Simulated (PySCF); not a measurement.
# C₅H₇NO₂Se: magnetic properties

Aim: compute the magnetic properties of C₅H₇NO₂Se (`CN(C)c1coc(=O)[se]1`).

Programs: PySCF 2.14.0, with routines of our own; each step states its level. All values are computed. Atoms count from 0.

## 1. The system as given

16 atoms, charge 0, multiplicity 1; geometry from: GFN2-xTB.

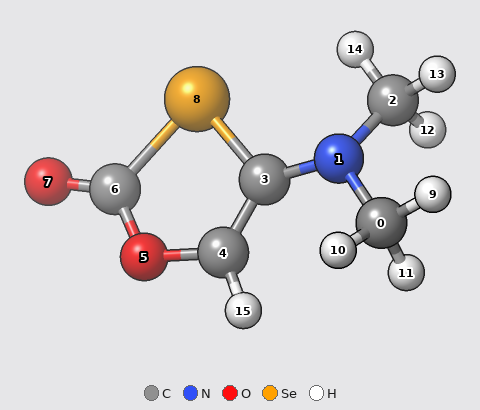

The starting geometry (carbon grey, nitrogen blue, oxygen red, selenium orange, hydrogen white).

## 2. Magnetic properties: GIAO KT3/pcSseg-1

The job: settings as JSON, then the geometry in Å.

```
{"job": {"kind": "mag", "xc": "KT3", "basis": "pcSseg-1", "isotopologues": 0}, "charge": 0, "multiplicity": 1}
C     -1.613021    -1.033723     0.097672
N     -0.809484     0.140239    -0.155290
C     -1.478571     1.402208     0.062808
C      0.525479     0.055667     0.126819
C      1.213975    -1.018328     0.560422
O      2.586024    -0.926257     0.628940
C      3.127259     0.216194     0.276473
O      4.290427     0.475182     0.274702
Se     1.744261     1.482713    -0.268929
H     -2.599114    -0.876932    -0.335866
H     -1.153154    -1.894629    -0.384172
H     -1.726341    -1.242901     1.167952
H     -1.709378     1.573097     1.121152
H     -2.406618     1.414122    -0.507725
H     -0.840075     2.213052    -0.292692
H      0.840732    -1.970758     0.883806
```

Level: GIAO KT3/pcSseg-1 magnetisability, rotational g tensor and spin-rotation constants, non-relativistic, gas phase.

Started as:

```bash
OMP_NUM_THREADS=1 python excited_run.py task.json out
```

One launch serves the whole session: the jobs run in the order shown.

Log:

```text
coarse grid: 66016 points
cycle   1  E = -2815.6845393358  dE =  6.056e-01  |g| = 1.136e+00  |ddm| = 3.963e+00
cycle   2  E = -2813.3857493423  dE =  2.299e+00  |g| = 3.052e+00  |ddm| = 3.851e+00
cycle   3  E = -2815.7706075513  dE = -2.385e+00  |g| = 7.095e-01  |ddm| = 3.712e+00
cycle   4  E = -2815.8791899104  dE = -1.086e-01  |g| = 3.436e-01  |ddm| = 1.021e+00
cycle   5  E = -2815.9023607934  dE = -2.317e-02  |g| = 1.192e-01  |ddm| = 3.782e-01
cycle   6  E = -2815.9052681448  dE = -2.907e-03  |g| = 5.397e-02  |ddm| = 1.564e-01
cycle   7  E = -2815.9057349507  dE = -4.668e-04  |g| = 2.779e-02  |ddm| = 6.665e-02
cycle   8  E = -2815.9059131670  dE = -1.782e-04  |g| = 6.756e-03  |ddm| = 3.091e-02
cycle   9  E = -2815.9059224603  dE = -9.293e-06  |g| = 2.837e-03  |ddm| = 1.065e-02
final grid: 140128 points
cycle  10  E = -2815.9058941485  dE =  1.143e-05  |g| = 6.940e-03  |ddm| = 1.189e-02
cycle  11  E = -2815.9058187689  dE =  7.538e-05  |g| = 1.797e-02  |ddm| = 2.867e-02
cycle  12  E = -2815.9059066626  dE = -8.789e-05  |g| = 2.496e-03  |ddm| = 2.050e-02
cycle  13  E = -2815.9059081812  dE = -1.519e-06  |g| = 2.195e-04  |ddm| = 2.371e-03
cycle  14  E = -2815.9059081885  dE = -7.323e-09  |g| = 4.642e-05  |ddm| = 2.049e-04
cycle  15  E = -2815.9059081889  dE = -4.043e-10  |g| = 1.096e-05  |ddm| = 4.257e-05
converged SCF energy = -2815.9059081889

Magnetisability tensor (1e-30 J/T^2)
    -1420.47       17.99        5.99
       17.99    -1381.36      -72.56
        5.99      -72.56    -1517.18
isotropic -1439.67   principal values   -1549.90  -1421.97  -1347.14
isotropic susceptibility -86.699 1e-6 cm^3/mol

Inertial axes            a          b          c
rot. const./GHz      2.3165     0.8999     0.6611
chi total           -85.247    -81.780    -93.070
chi diamagnetic    -606.607  -1433.569  -1872.867
chi paramagnetic    521.360   1351.790   1779.797
quadrupole/D A       -1.903      5.369     -3.466
g nuclear            0.5373     0.5565     0.5469
g electronic        -0.5674    -0.5715    -0.5528
g total             -0.0301    -0.0150    -0.0059

Spin-rotation constants (kHz, H = +C I.J)
atom  isotope        aa         bb         cc
  1    14N        0.110      0.071      0.035
  9     1H        0.035     -0.080     -0.068
 10     1H       -0.193     -0.035     -0.035
 11     1H       -0.235     -0.073      0.002
 12     1H       -0.234     -0.096      0.025
 13     1H        0.016     -0.087     -0.056
 14     1H       -0.075     -0.024     -0.075
 15     1H       -0.129      0.044     -0.080
  0    13C*       0.415      0.147      0.123
  3    13C*       0.966      0.309      0.162
  4    13C*       0.759      0.263      0.143
  5    17O*      -0.873     -0.187     -0.145
  6    13C*       0.666      0.433      0.212
  7    17O*      -1.216     -0.436     -0.109
  8   77Se*       3.967      2.254      1.000
* in the singly substituted isotopologue
```

It took 50 s on 1 thread of AMD EPYC 9R45, shared host; peak memory 0.78 GiB.

From this job:

```
              quantity                      value
       magnetisability           -1440·10⁻³⁰ J/T²
  molar susceptibility         -86.7·10⁻⁶ cm³/mol
rotational g (a, b, c)  -0.0301, -0.0150, -0.0059
```

Orbitals, density, ELF and potential are computed afterwards from the orbital file.

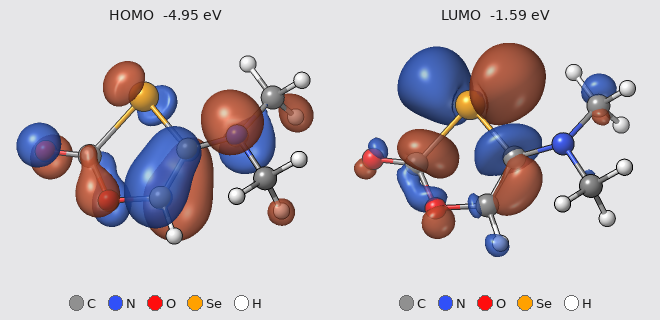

Frontier orbitals at KT3/pcSseg-1; each surface holds 70 % of the orbital's density, blue and red mark the sign.

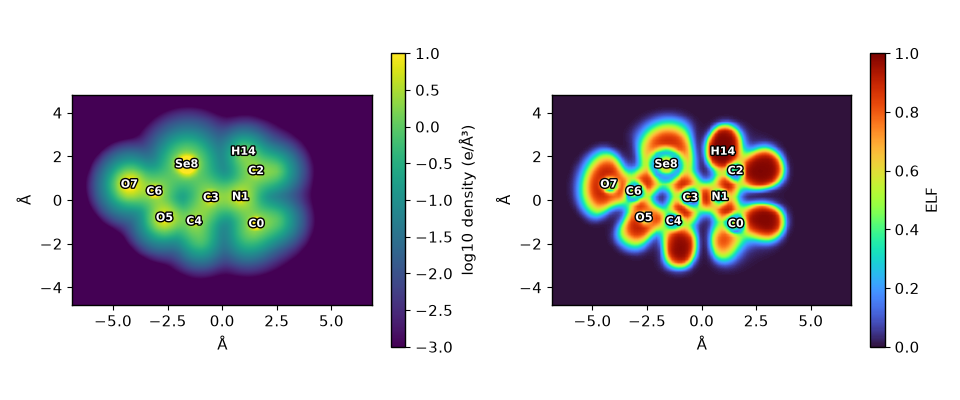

Density (left) and ELF (right) in a plane through or near 10 of the atoms.

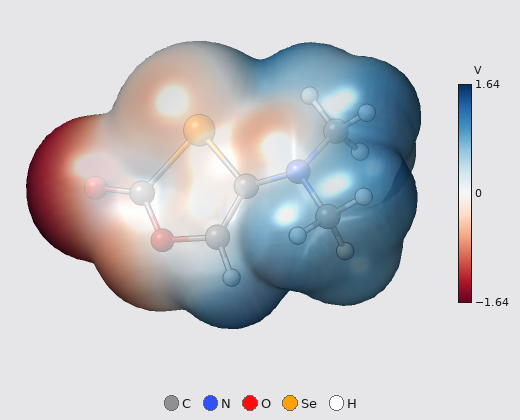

Electrostatic potential on the surface of density 0.002 e/bohr³; red is low, blue high. It runs from -1.64 V near O7 to 1.27 V near H15.

## 3. Magnetic properties: GIAO PW91/ANO-RCC-VDZP

The job, as its differences from that of step 2:

```diff
@@ -1,2 +1,2 @@
-{"job": {"kind": "mag", "xc": "KT3", "basis": "pcSseg-1", "isotopologues": 0}, "charge": 0, "multiplicity": 1}
+{"job": {"kind": "mag", "xc": "PW91", "basis": "ANO-RCC-VDZP", "scf": {"conv": 1e-11, "guess": "atom"}}, "charge": 0, "multiplicity": 1}
 C     -1.613021    -1.033723     0.097672
```

With the program's defaults for keys left out, this is: GIAO PW91/ANO-RCC-VDZP magnetisability, rotational g tensor and spin-rotation constants, non-relativistic, gas phase.

ANO-RCC is contracted for a relativistic Hamiltonian, so without one its core functions misfit and properties at heavier nuclei are off.

Log:

```text
final grid: 140128 points
cycle   1  E = -2782.4090533664  dE =  2.770e+00  |g| = 1.647e+00  |ddm| = 6.242e+00
cycle   2  E = -2778.1179045000  dE =  4.291e+00  |g| = 3.971e+00  |ddm| = 9.875e+00
cycle   3  E = -2782.8999083588  dE = -4.782e+00  |g| = 8.871e-01  |ddm| = 9.556e+00
cycle   4  E = -2783.0375427882  dE = -1.376e-01  |g| = 5.238e-01  |ddm| = 1.536e+00
cycle   5  E = -2783.0751703116  dE = -3.763e-02  |g| = 3.279e-01  |ddm| = 9.629e-01
cycle   6  E = -2783.1012053428  dE = -2.604e-02  |g| = 6.709e-02  |ddm| = 4.350e-01
cycle   7  E = -2783.1022396103  dE = -1.034e-03  |g| = 2.503e-02  |ddm| = 9.781e-02
cycle   8  E = -2783.1023592244  dE = -1.196e-04  |g| = 1.121e-02  |ddm| = 3.619e-02
cycle   9  E = -2783.1023889271  dE = -2.970e-05  |g| = 3.736e-03  |ddm| = 1.720e-02
cycle  10  E = -2783.1023891786  dE = -2.515e-07  |g| = 3.509e-03  |ddm| = 8.595e-03
cycle  11  E = -2783.1023921707  dE = -2.992e-06  |g| = 1.033e-03  |ddm| = 5.551e-03
cycle  12  E = -2783.1023924374  dE = -2.666e-07  |g| = 1.032e-04  |ddm| = 1.242e-03
cycle  13  E = -2783.1023924369  dE =  5.039e-10  |g| = 1.068e-04  |ddm| = 2.012e-04
cycle  14  E = -2783.1023924398  dE = -2.942e-09  |g| = 2.274e-05  |ddm| = 1.478e-04
cycle  15  E = -2783.1023924399  dE = -1.232e-10  |g| = 6.400e-06  |ddm| = 3.167e-05
cycle  16  E = -2783.1023924399  dE =  1.819e-12  |g| = 8.259e-06  |ddm| = 1.378e-05
cycle  17  E = -2783.1023924399  dE = -1.683e-11  |g| = 2.677e-06  |ddm| = 8.045e-06
cycle  18  E = -2783.1023924399  dE =  1.228e-11  |g| = 7.930e-07  |ddm| = 4.084e-06
cycle  19  E = -2783.1023924399  dE = -9.095e-12  |g| = 5.303e-07  |ddm| = 1.583e-06
converged SCF energy = -2783.1023924399

Magnetisability tensor (1e-30 J/T^2)
    -1428.07       17.12        5.33
       17.12    -1394.58      -69.00
        5.33      -69.00    -1518.02
isotropic -1446.89   principal values   -1550.04  -1429.64  -1360.99
isotropic susceptibility -87.134 1e-6 cm^3/mol

Inertial axes            a          b          c
rot. const./GHz      2.3165     0.8999     0.6611
chi total           -85.723    -82.618    -93.059
chi diamagnetic    -607.246  -1434.585  -1874.267
chi paramagnetic    521.523   1351.967   1781.208
quadrupole/D A       -2.546      5.365     -2.818
g nuclear            0.5373     0.5565     0.5469
g electronic        -0.5676    -0.5716    -0.5532
g total             -0.0303    -0.0150    -0.0063

Spin-rotation constants (kHz, H = +C I.J)
atom  isotope        aa         bb         cc
  1    14N        0.112      0.070      0.034
  9     1H        0.038     -0.082     -0.069
 10     1H       -0.195     -0.036     -0.035
 11     1H       -0.237     -0.075      0.002
 12     1H       -0.238     -0.097      0.025
 13     1H        0.018     -0.088     -0.057
 14     1H       -0.077     -0.023     -0.075
 15     1H       -0.130      0.045     -0.080
  0    13C*       0.407      0.145      0.122
  3    13C*       0.995      0.315      0.165
  4    13C*       0.761      0.263      0.141
  5    17O*      -0.869     -0.184     -0.143
  6    13C*       0.704      0.439      0.213
  7    17O*      -1.214     -0.421     -0.101
  8   77Se*       3.484      2.228      0.987
* in the singly substituted isotopologue
```

It took 2.7 min on 1 thread of AMD EPYC 9R45, shared host; peak memory 0.76 GiB.

Key values:

```
              quantity                      value
       magnetisability           -1447·10⁻³⁰ J/T²
  molar susceptibility         -87.1·10⁻⁶ cm³/mol
rotational g (a, b, c)  -0.0303, -0.0150, -0.0063
```

## 4. Magnetic properties: GIAO OPBE/cc-pVDZ

The job, as its differences from that of step 3:

```diff
@@ -1,2 +1,2 @@
-{"job": {"kind": "mag", "xc": "PW91", "basis": "ANO-RCC-VDZP", "scf": {"conv": 1e-11, "guess": "atom"}}, "charge": 0, "multiplicity": 1}
+{"job": {"kind": "mag", "xc": "OPBE", "basis": "cc-pVDZ", "scf": {"aux": "sto-3g", "max_cycle": 85}}, "charge": 0, "multiplicity": 1}
 C     -1.613021    -1.033723     0.097672
```

With the program's defaults for keys left out, this is: GIAO OPBE/cc-pVDZ magnetisability, rotational g tensor and spin-rotation constants, non-relativistic, gas phase.

Log:

```text
final grid: 140128 points
cycle   1  E = -2811.5094454153  dE =  1.098e-01  |g| = 7.459e-01  |ddm| = 8.860e+00
cycle   2  E = -2810.5869276450  dE =  9.225e-01  |g| = 2.096e+00  |ddm| = 3.534e+00
cycle   3  E = -2811.6277839539  dE = -1.041e+00  |g| = 2.496e-01  |ddm| = 2.731e+00
cycle   4  E = -2811.6362236533  dE = -8.440e-03  |g| = 1.872e-01  |ddm| = 6.461e-01
cycle   5  E = -2811.6451185361  dE = -8.895e-03  |g| = 3.204e-02  |ddm| = 2.925e-01
cycle   6  E = -2811.6452553975  dE = -1.369e-04  |g| = 2.137e-02  |ddm| = 8.281e-02
cycle   7  E = -2811.6453797005  dE = -1.243e-04  |g| = 6.756e-03  |ddm| = 4.040e-02
cycle   8  E = -2811.6453913757  dE = -1.168e-05  |g| = 2.569e-03  |ddm| = 1.312e-02
cycle   9  E = -2811.6453931317  dE = -1.756e-06  |g| = 5.377e-04  |ddm| = 4.640e-03
cycle  10  E = -2811.6453932120  dE = -8.026e-08  |g| = 1.611e-04  |ddm| = 1.135e-03
cycle  11  E = -2811.6453932172  dE = -5.205e-09  |g| = 7.957e-05  |ddm| = 3.126e-04
cycle  12  E = -2811.6453932186  dE = -1.397e-09  |g| = 1.115e-05  |ddm| = 1.137e-04
cycle  13  E = -2811.6453932186  dE = -2.592e-11  |g| = 3.980e-06  |ddm| = 3.018e-05
converged SCF energy = -2811.6453932186

Magnetisability tensor (1e-30 J/T^2)
    -1417.72       22.44       -4.52
       22.44    -1335.68      -35.71
       -4.52      -35.71    -1432.37
isotropic -1395.25   principal values   -1444.46  -1422.61  -1318.69
isotropic susceptibility -84.024 1e-6 cm^3/mol

Inertial axes            a          b          c
rot. const./GHz      2.3165     0.8999     0.6611
chi total           -84.986    -80.131    -86.955
chi diamagnetic    -604.618  -1429.425  -1867.977
chi paramagnetic    519.632   1349.294   1781.022
quadrupole/D A        0.960      4.571     -5.531
g nuclear            0.5373     0.5565     0.5469
g electronic        -0.5655    -0.5704    -0.5532
g total             -0.0282    -0.0139    -0.0063

Spin-rotation constants (kHz, H = +C I.J)
atom  isotope        aa         bb         cc
  1    14N        0.099      0.050      0.024
  9     1H        0.035     -0.084     -0.071
 10     1H       -0.211     -0.037     -0.035
 11     1H       -0.244     -0.076      0.005
 12     1H       -0.247     -0.097      0.026
 13     1H        0.010     -0.088     -0.058
 14     1H       -0.081     -0.023     -0.081
 15     1H       -0.154      0.039     -0.084
  0    13C*       0.367      0.136      0.101
  3    13C*       0.654      0.218      0.112
  4    13C*       0.600      0.204      0.108
  5    17O*      -0.738     -0.153     -0.101
  6    13C*       0.495      0.321      0.150
  7    17O*      -1.074     -0.354     -0.070
  8   77Se*       2.436      1.492      0.836
* in the singly substituted isotopologue
```

Wall time 20 s (1 thread of AMD EPYC 9R45, shared host); peak memory 0.65 GiB.

A normal end doesn't make this result sound: the fitting basis sto-3g is not made for Coulomb and exchange fitting here.

## 5. The levels compared

```
                 level  ξ (10⁻³⁰ J/T²)     g(a)     g(b)  gap (eV)  functions     time
     GIAO KT3/pcSseg-1           -1440  -0.0301  -0.0150      3.36        212     50 s
GIAO PW91/ANO-RCC-VDZP           -1447  -0.0303  -0.0150      3.26        174  2.7 min
```

## 6. Results

```
                                          quantity                               value
       magnetisability (step 2, GIAO KT3/pcSseg-1)                    -1440·10⁻³⁰ J/T²
  molar susceptibility (step 2, GIAO KT3/pcSseg-1)                  -86.7·10⁻⁶ cm³/mol
rotational g (a, b, c) (step 2, GIAO KT3/pcSseg-1)           -0.0301, -0.0150, -0.0059
             surface potential, least and greatest                  -1.64 V and 1.27 V
                   magnetisability over the levels           -1447 to -1440·10⁻³⁰ J/T²
                                              runs  0 failed, 1 ended on unsound input
```

What this shows: Steps that list no spin-orbit terms leave them out, which matters at and beside the heavy atoms. At KT3/pcSseg-1, counted by nearest atom on the grid, the HOMO lies on C4 28 %; N1 23 %, the LUMO on Se8 47 %; C3, C6 about 14 % each. The magnetisability spreads by 0.5 % over 2 levels, from GIAO PW91/ANO-RCC-VDZP (2.7 min) to GIAO KT3/pcSseg-1 (50 s); the runs took 50 s to 2.7 min. Two levels can agree by chance, so this spread shows no convergence. Vibrational averaging and real surroundings are missing from these values.
